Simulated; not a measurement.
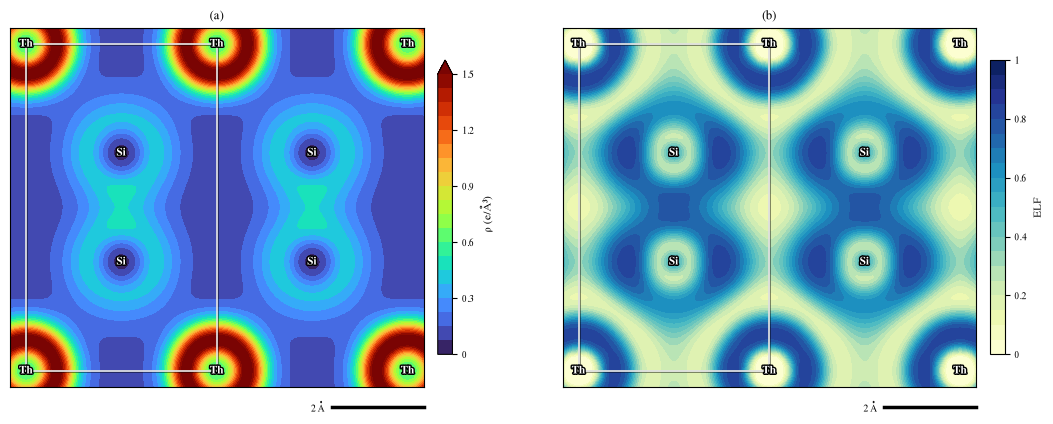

Figure. ThSi$_{2}$. (a) valence electron density; (b) electron localisation function on the (110) plane of the conventional cell.

Space group P6/mmm; started from the AlB2 prototype; changed on purpose from its base cell (volume × 1.040); computed pressure about −5 GPa in this cell.

Computed with DFT LDA, scalar-relativistic, plane waves, PAW.

Input file:

```
crystal:
  lattice:
    - [4.1188923082, 0.0, 0.0]
    - [-2.0594461541, 3.5670653743, 0.0]
    - [0.0, 0.0, 4.1634706058]
  atoms:
    - { symbol: Th, position: [0.0, 0.0, 0.0] }
    - { symbol: Si, position: [0.3333333333, 0.6666666667, 0.5] }
    - { symbol: Si, position: [0.6666666667, 0.3333333333, 0.5] }
basis:
  ecutwfc: 420
  ecutrho_ratio: 4
kpoints:
  mp_grid: { grid: [10, 10, 8] }
hamiltonian:
  xc: lda
scf:
  occupations: { method: gaussian, width: 0.05 }
output:
  forces: true
  stress: true
  eigenvalues: true
  write_density: true
  write_potential: true
  elf: true
  volumetric_format: npy
relax:
  f_tol: 0.01
  max_steps: 40
  cell: { stress_tol: 0.1, fix: [volume] }
```

Run with:

```sh
dft run input.yaml --threads 4 --pin off --max-ram 4096MiB --backend cpu --events-out ev --progress --plain --runs-dir out
```

Below, planes, directions and counts refer to the conventional cell (a = 4.12 Å, b = 4.12 Å, c = 4.16 Å, α = 90.00°, β = 90.00°, γ = 120.00°).

The fields are those of the relaxed geometry.

**Read the bonding off the picture.**

The section cuts through Th and Si sites. Si–Si (2.38 Å): the density is about 0.46 e/Å³ at the midpoint; the ELF peaks at about 0.75 between the atoms. Th–Si (3.16 Å): ρ is about 0.2 e/Å³ halfway; the ELF peaks at about 0.70 in the valence shell of Si, 0.9 Å from its nucleus, and drops to about 0.20 between the two atoms. Between the atoms the lowest density in this plane is 0.09 e/Å³. The features right at Th lie inside the PAW spheres, where the map follows smoothed inner orbitals and isn't to be read closely.

**Does the calculation make it a metal, or give it a gap?**

It is metallic or semimetallic at this level of theory: no gap opens.

The LDA fixed-volume relaxation behind this (3 atoms in its input) needed 8.2 s on 4 threads (processor not recorded). The program was a development build.
